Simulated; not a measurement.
# Emission and its phonon sideband

A model of a colour centre with displaced harmonic modes; the modes are chosen for illustration and stand for no material. The left panel shows six vibrations and how strongly an electronic transition excites each, the right one the spectrum that follows, at 150 K and 400 K. The transition without any vibration lies at 6.498 eV (dashed).

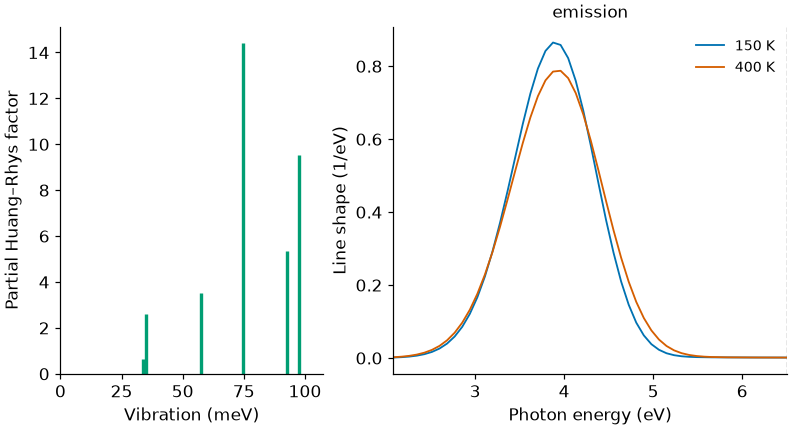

The Huang–Rhys factors add up to 36.07, the mean number of quanta that the transition leaves behind at low temperature. The mode at 74.6 meV carries the largest part of the relaxation energy, which is 2.82 eV in all. At absolute zero the zero-phonon line has a share exp(−36.07) = 2.2 × 10⁻¹⁶ of the line shape, before the factor of the photon energy that emission and absorption add, so the spectrum is all sideband. From 150 K to 400 K the emission's width at half height goes from 1020 to 1105 meV.

Values given without a source come from calculations.

Cost of the run (sum-sidebands (post-processing)): 5.3 s of wall time on 1 thread of Arm Neoverse N1, shared host.
